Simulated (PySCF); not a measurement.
## Geometry relaxation, with input and output: S2F2 (charge +1)

System: S2F2 (Thio-thionyl fluoride), charge +1, multiplicity 2.
Method: HF/6-31G*, UHF (PySCF 2.14.0).

The atoms were displaced at random from an optimised geometry. The geometry is that of the parent species in another charge or spin state. Figures and captions count atoms from 1; the log counts them from 0 in places.

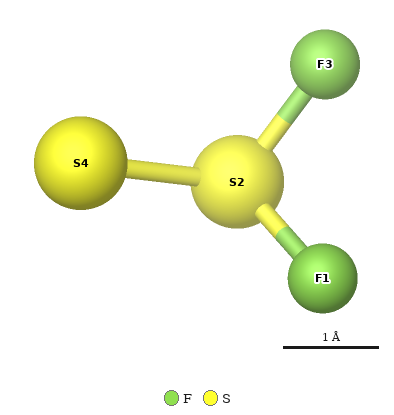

Fig. 1: The input geometry (ball-and-stick view, seen at a tilt; atoms are numbered from 1 in the order of the input). Bond lengths as drawn: F–S 1.57 to 1.61 Å and S–S 1.86 Å.

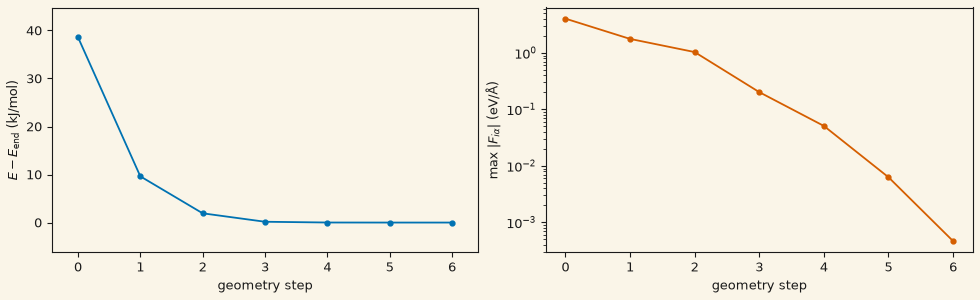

Fig. 2: Progress of the relaxation, step by step (steps are counted from 0).

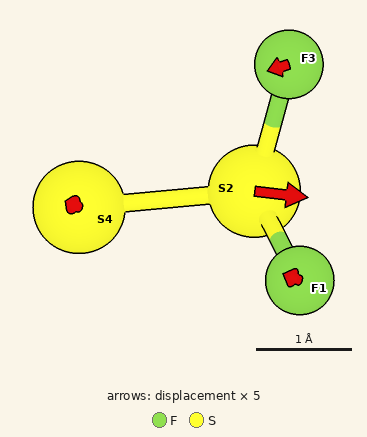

Fig. 3: The starting structure with the displacements as red arrows, magnified 5 times (ball-and-stick view, seen at a tilt). The two geometries are laid on each other by the best rigid fit. The atom that moves furthest after the best rigid fit is S2 (0.12 Å). Largest moves by element: S 0.12 Å, F 0.05 Å. Among the contacts that change: S2–S4 1.861 → 2.002 Å, F1–S2 1.611 → 1.532 Å, S2–F3 1.570 → 1.532 Å. Among the angles that change: F3–S2–S4 110.8° → 103.3°, F1–S2–S4 108.4° → 103.3°, F1–S2–F3 94.0° → 97.0°. Over 6 geometry steps the energy falls by 38.6 kJ/mol. The largest force component goes from 4 to 0.00047 eV/Å. (Atoms are counted from 1 in the order of the input.)

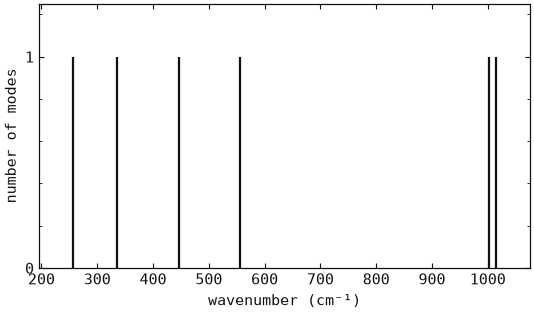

Fig. 4: Harmonic vibrational wavenumbers from the force constants; neighbouring modes closer than 3 cm⁻¹ are counted in one stick. 6 modes from 256 to 1015 cm⁻¹, none imaginary.

These pictures come from the run below.

**Input (job.py)**
```python
from pyscf import gto, scf, symm
from pyscf.hessian import thermo
from pyscf.geomopt.geometric_solver import kernel as optimise

mol = gto.M(
    atom='''
F    0.723855   0.345740   1.220547
S   -0.457761  -0.111727   0.225921
F    0.298710  -1.399153  -0.258670
S   -0.586101   1.135821  -1.149277
''',
    max_memory=1860,
    verbose=3,
    charge=1,
    spin=1,
    basis='6-31g*',
)

mf = scf.UHF(mol)
mf.conv_tol = 1e-10
mf = mf.newton()
converged, mol_eq = optimise(mf, maxsteps=80)
print('converged:', converged)
print(mol_eq.tostring())

mf.reset(mol_eq)
mol = mol_eq
mf.kernel()
e_tot = mf.e_tot
print('Final energy', e_tot)
hess = mf.Hessian().kernel()
modes = thermo.harmonic_analysis(mol, hess)
thermo.dump_normal_mode(mol, modes)
symm.geom.TOLERANCE = 1e-3  # for the symmetry number
th = thermo.thermo(mf, modes['freq_au'], 298.15, 101325)
thermo.dump_thermo(mol, th)
```

Run as:
```bash
OMP_NUM_THREADS=1 python job.py
```

**The program's output**
```
#|     Arguments passed to driver run_optimizer():      |#
customengine              <pyscf.geomopt.geometric_solver.PySCFEngine object>
maxiter                   80
----------------------------------------------------------
Custom engine selected.
Bonds will be generated from interatomic distances less than 1.20 times sum of covalent radii
12 internal coordinates being used (instead of 12 Cartesians)
Internal coordinate system (atoms numbered from 1):
Distance 1-2
Distance 2-3
Distance 2-4
Angle 1-2-3
Angle 1-2-4
Angle 3-2-4
Translation-X 1-4
Translation-Y 1-4
Translation-Z 1-4
Rotation-A 1-4
Rotation-B 1-4
Rotation-C 1-4
<class 'geometric.internal.Distance'> : 3
<class 'geometric.internal.Angle'> : 3
<class 'geometric.internal.TranslationX'> : 1
<class 'geometric.internal.TranslationY'> : 1
<class 'geometric.internal.TranslationZ'> : 1
<class 'geometric.internal.RotationA'> : 1
<class 'geometric.internal.RotationB'> : 1
<class 'geometric.internal.RotationC'> : 1
> ===== Optimization Info: ====
> Job type: Energy minimization
> Maximum number of optimization cycles: 80
> Initial / maximum trust radius (Angstrom): 0.100 / 0.300
> Convergence Criteria:
> Will converge when all 5 criteria are reached:
>  |Delta-E| < 1.00e-06
>  RMS-Grad  < 3.00e-04
>  Max-Grad  < 4.50e-04
>  RMS-Disp  < 1.20e-03
>  Max-Disp  < 1.80e-03
> === End Optimization Info ===

Geometry optimization cycle 1
Cartesian coordinates (Angstrom)
 Atom        New coordinates             dX        dY        dZ
   F   0.723855   0.345740   1.220547    0.000000 -0.000000  0.000000
   S  -0.457761  -0.111727   0.225921    0.000000  0.000000  0.000000
   F   0.298710  -1.399153  -0.258670    0.000000  0.000000  0.000000
   S  -0.586101   1.135821  -1.149277    0.000000  0.000000  0.000000

WARN: Mole.unit (angstrom) is changed to Bohr

WARN: HOMO -0.287609937519371 >= LUMO -0.287609937519371

converged SCF energy = -993.463289130852  <S^2> = 0.76822042  2S+1 = 2.0181382
--------------- SecondOrderUHF_Scanner gradients ---------------
         x                y                z
0 F     0.0367363620     0.0098404660     0.0354211523
1 S    -0.0456218988     0.0530605267    -0.0787151552
2 F     0.0125453473    -0.0266855966    -0.0009101882
3 S    -0.0036598105    -0.0362153960     0.0442041911
----------------------------------------------
cycle 1: E = -993.463289131  dE = -993.463  norm(grad) = 0.133952
Step    0 : Gradient = 6.698e-02/1.053e-01 (rms/max) Energy = -993.4632891309
Hessian Eigenvalues: 5.00000e-02 5.00000e-02 5.00000e-02 ... 4.91792e-01 5.69802e-01 5.75118e-01

Geometry optimization cycle 2
Cartesian coordinates (Angstrom)
 Atom        New coordinates             dX        dY        dZ
   F   0.705976   0.345859   1.170585   -0.017879  0.000119 -0.049962
   S  -0.479752  -0.143116   0.290874   -0.021991 -0.031389  0.064953
   F   0.299377  -1.349714  -0.275514    0.000667  0.049439 -0.016844
   S  -0.546898   1.117652  -1.147424    0.039203 -0.018169  0.001853
converged SCF energy = -993.474326870992  <S^2> = 0.76247158  2S+1 = 2.0124329
--------------- SecondOrderUHF_Scanner gradients ---------------
         x                y                z
0 F     0.0142896430     0.0012205474     0.0058959193
1 S    -0.0238218881     0.0264138349    -0.0344506489
2 F     0.0075338989    -0.0034107055     0.0004205449
3 S     0.0019983462    -0.0242236768     0.0281341847
----------------------------------------------
cycle 2: E = -993.474326871  dE = -0.0110377  norm(grad) = 0.0643688
Step    1 : Displace = 5.723e-02/7.542e-02 (rms/max) Trust = 1.000e-01 (=) Grad = 3.218e-02/4.952e-02 (rms/max) E (change) = -993.4743268710 (-1.104e-02) Quality = 1.339
Hessian Eigenvalues: 5.00000e-02 5.00000e-02 5.00000e-02 ... 3.47784e-01 5.37191e-01 6.01520e-01

Geometry optimization cycle 3
Cartesian coordinates (Angstrom)
 Atom        New coordinates             dX        dY        dZ
   F   0.689700   0.368983   1.183938   -0.016276  0.023124  0.013354
   S  -0.438003  -0.166006   0.324151    0.041749 -0.022891  0.033277
   F   0.277511  -1.362320  -0.300827   -0.021866 -0.012605 -0.025313
   S  -0.550506   1.130024  -1.168741   -0.003607  0.012372 -0.021317
converged SCF energy = -993.477259536257  <S^2> = 0.76083031  2S+1 = 2.0108011
--------------- SecondOrderUHF_Scanner gradients ---------------
         x                y                z
0 F    -0.0140714260    -0.0016308872    -0.0062141463
1 S     0.0201467254     0.0061723696     0.0000226399
2 F    -0.0062567436     0.0018362269    -0.0009113565
3 S     0.0001814442    -0.0063777094     0.0071028630
----------------------------------------------
cycle 3: E = -993.477259536  dE = -0.00293267  norm(grad) = 0.0285968
Step    2 : Displace = 3.950e-02/5.730e-02 (rms/max) Trust = 1.414e-01 (+) Grad = 1.430e-02/2.107e-02 (rms/max) E (change) = -993.4772595363 (-2.933e-03) Quality = 0.796
Hessian Eigenvalues: 5.00000e-02 5.00000e-02 5.00000e-02 ... 3.85952e-01 5.44090e-01 6.02297e-01

Geometry optimization cycle 4
Cartesian coordinates (Angstrom)
 Atom        New coordinates             dX        dY        dZ
   F   0.698432   0.352411   1.179319    0.008732 -0.016572 -0.004619
   S  -0.456153  -0.165817   0.324018   -0.018150  0.000189 -0.000133
   F   0.289541  -1.354487  -0.286686    0.012030  0.007833  0.014141
   S  -0.553117   1.138574  -1.178130   -0.002612  0.008550 -0.009389
converged SCF energy = -993.477930113071  <S^2> = 0.76053541  2S+1 = 2.0105078
--------------- SecondOrderUHF_Scanner gradients ---------------
         x                y                z
0 F    -0.0032292291    -0.0020608698    -0.0024986499
1 S     0.0039367260     0.0027214024    -0.0011714902
2 F    -0.0007483708     0.0018806020     0.0010374803
3 S     0.0000408738    -0.0025411345     0.0026326598
----------------------------------------------
cycle 4: E = -993.477930113  dE = -0.000670577  norm(grad) = 0.00798484
Step    3 : Displace = 1.785e-02/2.014e-02 (rms/max) Trust = 2.000e-01 (+) Grad = 3.992e-03/4.927e-03 (rms/max) E (change) = -993.4779301131 (-6.706e-04) Quality = 1.123
Hessian Eigenvalues: 5.00000e-02 5.00000e-02 5.00000e-02 ... 4.11663e-01 4.62951e-01 5.82456e-01

Geometry optimization cycle 5
Cartesian coordinates (Angstrom)
 Atom        New coordinates             dX        dY        dZ
   F   0.700020   0.355981   1.181158    0.001588  0.003570  0.001839
   S  -0.457957  -0.169308   0.325556   -0.001804 -0.003491  0.001538
   F   0.289404  -1.357746  -0.288316   -0.000137 -0.003259 -0.001630
   S  -0.552764   1.141754  -1.179878    0.000353  0.003180 -0.001747
converged SCF energy = -993.477989842264  <S^2> = 0.760423  2S+1 = 2.010396
--------------- SecondOrderUHF_Scanner gradients ---------------
         x                y                z
0 F     0.0001960248    -0.0000336152     0.0001266260
1 S    -0.0002305124     0.0006598691    -0.0009919413
2 F    -0.0000042541     0.0001643841     0.0000562006
3 S     0.0000387417    -0.0007906381     0.0008091147
----------------------------------------------
cycle 5: E = -993.477989842  dE = -5.97292e-05  norm(grad) = 0.0016851
Step    4 : Displace = 3.969e-03/4.373e-03 (rms/max) Trust = 2.828e-01 (+) Grad = 8.426e-04/1.213e-03 (rms/max) E (change) = -993.4779898423 (-5.973e-05) Quality = 1.130
Hessian Eigenvalues: 5.00000e-02 5.00000e-02 5.00000e-02 ... 4.23421e-01 4.92541e-01 5.75358e-01

Geometry optimization cycle 6
Cartesian coordinates (Angstrom)
 Atom        New coordinates             dX        dY        dZ
   F   0.699890   0.356395   1.180821   -0.000130  0.000414 -0.000337
   S  -0.457957  -0.170497   0.326487   -0.000000 -0.001189  0.000930
   F   0.289557  -1.358513  -0.288142    0.000153 -0.000767  0.000174
   S  -0.552787   1.143296  -1.180644   -0.000024  0.001542 -0.000767
converged SCF energy = -993.477993541282  <S^2> = 0.76036564  2S+1 = 2.0103389
--------------- SecondOrderUHF_Scanner gradients ---------------
         x                y                z
0 F     0.0000653596    -0.0000157209    -0.0000050186
1 S    -0.0001226145     0.0000226237    -0.0000542078
2 F     0.0000425261     0.0000246852     0.0000224822
3 S     0.0000147287    -0.0000315881     0.0000367442
----------------------------------------------
cycle 6: E = -993.477993541  dE = -3.69902e-06  norm(grad) = 0.00016887
Step    5 : Displace = 1.244e-03/1.718e-03 (rms/max) Trust = 3.000e-01 (+) Grad = 8.443e-05/1.360e-04 (rms/max) E (change) = -993.4779935413 (-3.699e-06) Quality = 1.045
Hessian Eigenvalues: 5.00000e-02 5.00000e-02 5.00000e-02 ... 4.14986e-01 4.92665e-01 5.72619e-01

Geometry optimization cycle 7
Cartesian coordinates (Angstrom)
 Atom        New coordinates             dX        dY        dZ
   F   0.699854   0.356523   1.180959   -0.000036  0.000128  0.000138
   S  -0.457769  -0.170539   0.326527    0.000189 -0.000042  0.000040
   F   0.289458  -1.358645  -0.288257   -0.000100 -0.000132 -0.000114
   S  -0.552841   1.143342  -1.180708   -0.000053  0.000046 -0.000064
converged SCF energy = -993.477993584719  <S^2> = 0.76036436  2S+1 = 2.0103376
--------------- SecondOrderUHF_Scanner gradients ---------------
         x                y                z
0 F     0.0000090908     0.0000045749     0.0000077530
1 S    -0.0000083252    -0.0000024973    -0.0000070900
2 F     0.0000000971    -0.0000027529    -0.0000005591
3 S    -0.0000008627     0.0000006752    -0.0000001039
----------------------------------------------
cycle 7: E = -993.477993585  dE = -4.34369e-08  norm(grad) = 1.72802e-05
Step    6 : Displace = 1.768e-04/2.011e-04 (rms/max) Trust = 3.000e-01 (=) Grad = 8.640e-06/1.279e-05 (rms/max) E (change) = -993.4779935847 (-4.344e-08) Quality = 1.001
Hessian Eigenvalues: 5.00000e-02 5.00000e-02 5.00000e-02 ... 4.14986e-01 4.92665e-01 5.72619e-01
Converged! =D

converged: True
F           0.69985432        0.35652253        1.18095950
S          -0.45776860       -0.17053887        0.32652659
F           0.28945789       -1.35864496       -0.28825672
S          -0.55284061        1.14334229       -1.18070837

WARN: HOMO -0.294807007912554 >= LUMO -0.294807007912554

converged SCF energy = -993.477993584692  <S^2> = 0.76036445  2S+1 = 2.0103377
Final energy -993.4779935846916
Mode                                 0                   1                   2
Irrep
Freq [cm^-1]                      256.0837            335.7958            445.7925
Reduced mass [au]                  22.3028             23.3800             21.1762
Force const [Dyne/A]                0.8617              1.5533              2.4795
Char temp [K]                     368.4474            483.1354            641.3961
Normal mode                   x     y     z       x     y     z       x     y     z
       0   F                 0.02 -0.07  0.10    0.02 -0.10  0.06    0.03 -0.10 -0.10
       1   S                 0.01  0.05  0.04    0.04  0.03 -0.05   -0.08  0.01  0.01
       2   F                -0.02  0.10 -0.08    0.03 -0.05  0.10    0.08  0.09  0.07
       3   S                -0.01 -0.06 -0.05   -0.06  0.06 -0.05    0.02 -0.01  0.01
Mode                                 3                   4                   5
Irrep
Freq [cm^-1]                      555.3831           1001.4040           1015.4587
Reduced mass [au]                  31.7664             22.2829             22.6728
Force const [Dyne/A]                5.7730             13.1656             13.7746
Char temp [K]                     799.0727           1440.7975           1461.0190
Normal mode                   x     y     z       x     y     z       x     y     z
       0   F                -0.02 -0.00  0.00    0.10  0.04  0.07   -0.09 -0.04 -0.07
       1   S                 0.02  0.08 -0.10   -0.10  0.03 -0.01    0.02  0.08  0.07
       2   F                -0.02  0.00  0.01    0.07 -0.10 -0.05    0.06 -0.10 -0.05
       3   S                -0.00 -0.08  0.09    0.00 -0.00  0.00    0.00  0.00  0.00
temperature 298.1500 [K]
pressure 101325.00 [Pa]
Rotational constants [GHz] 8.17140 3.90086 3.01165
Symmetry number 1
Zero-point energy (ZPE) 0.00822 [Eh]   21592.103 [J/mol]
                           tot       elec      trans        rot        vib
Entropy [J/mol/K]       297.981      5.763    166.441    107.187     18.590
Cv [J/mol/K]             52.520      0.000     12.472     12.472     27.576
Cp [J/mol/K]             60.834      0.000     20.786     12.472     27.576
Internal energy [J/mol]                      3718.434   3718.434  25216.032
Internal energy [Eh]   -993.46556  -993.47799
Enthalpy [J/mol]                             6197.391   3718.434  25216.032
Enthalpy [Eh]          -993.46461
Gibbs free energy [J/mol]                  -43427.090 -28239.436  19673.565
Gibbs free energy [Eh] -993.49845
```

**Trajectory as extended XYZ (Å, eV, eV/Å), 7 frames, from step=0 to step=6**
```
4
Properties=species:S:1:pos:R:3:forces:R:3 step=0 energy=-27033.51328
F     0.7239    0.3457    1.2205   -1.8891  -0.5060  -1.8214
S    -0.4578   -0.1117    0.2259    2.3460  -2.7285   4.0477
F     0.2987   -1.3992   -0.2587   -0.6451   1.3722   0.0468
S    -0.5861    1.1358   -1.1493    0.1882   1.8623  -2.2731
4
Properties=species:S:1:pos:R:3:forces:R:3 step=1 energy=-27033.81363
F     0.7060    0.3459    1.1706   -0.7348  -0.0628  -0.3032
S    -0.4798   -0.1431    0.2909    1.2250  -1.3583   1.7715
F     0.2994   -1.3497   -0.2755   -0.3874   0.1754  -0.0216
S    -0.5469    1.1177   -1.1474   -0.1028   1.2456  -1.4467
4
Properties=species:S:1:pos:R:3:forces:R:3 step=2 energy=-27033.89344
F     0.6897    0.3690    1.1839    0.7236   0.0839   0.3195
S    -0.4380   -0.1660    0.3242   -1.0360  -0.3174  -0.0012
F     0.2775   -1.3623   -0.3008    0.3217  -0.0944   0.0469
S    -0.5505    1.1300   -1.1687   -0.0093   0.3280  -0.3652
4
Properties=species:S:1:pos:R:3:forces:R:3 step=3 energy=-27033.91168
F     0.6984    0.3524    1.1793    0.1661   0.1060   0.1285
S    -0.4562   -0.1658    0.3240   -0.2024  -0.1399   0.0602
F     0.2895   -1.3545   -0.2867    0.0385  -0.0967  -0.0533
S    -0.5531    1.1386   -1.1781   -0.0021   0.1307  -0.1354
4
Properties=species:S:1:pos:R:3:forces:R:3 step=4 energy=-27033.91331
F     0.7000    0.3560    1.1812   -0.0101   0.0017  -0.0065
S    -0.4580   -0.1693    0.3256    0.0119  -0.0339   0.0510
F     0.2894   -1.3577   -0.2883    0.0002  -0.0085  -0.0029
S    -0.5528    1.1418   -1.1799   -0.0020   0.0407  -0.0416
4
Properties=species:S:1:pos:R:3:forces:R:3 step=5 energy=-27033.91341
F     0.6999    0.3564    1.1808   -0.0034   0.0008   0.0003
S    -0.4580   -0.1705    0.3265    0.0063  -0.0012   0.0028
F     0.2896   -1.3585   -0.2881   -0.0022  -0.0013  -0.0012
S    -0.5528    1.1433   -1.1806   -0.0008   0.0016  -0.0019
4
Properties=species:S:1:pos:R:3:forces:R:3 step=6 energy=-27033.91341
F     0.6999    0.3565    1.1810   -0.0005  -0.0002  -0.0004
S    -0.4578   -0.1705    0.3265    0.0004   0.0001   0.0004
F     0.2895   -1.3586   -0.2883    0.0000   0.0001   0.0000
S    -0.5528    1.1433   -1.1807    0.0000   0.0000   0.0000
```

**Summary**

| quantity | value |
| --- | --- |
| outcome | converged |
| total energy | −993.477994 hartree |
| basis functions | 64 |
| ⟨S²⟩ | 0.760 |
| zero-point energy | 0.008224 hartree |
| wavenumbers, lowest and highest | 256 and 1015 cm⁻¹ |
| hardware | 1 thread of Arm Neoverse V2, 24 GiB of memory available, shared host |
| wall time | 59 s |
| peak memory | 0.16 GiB |

Also noted for this run: dipole of an ion depends on the origin.
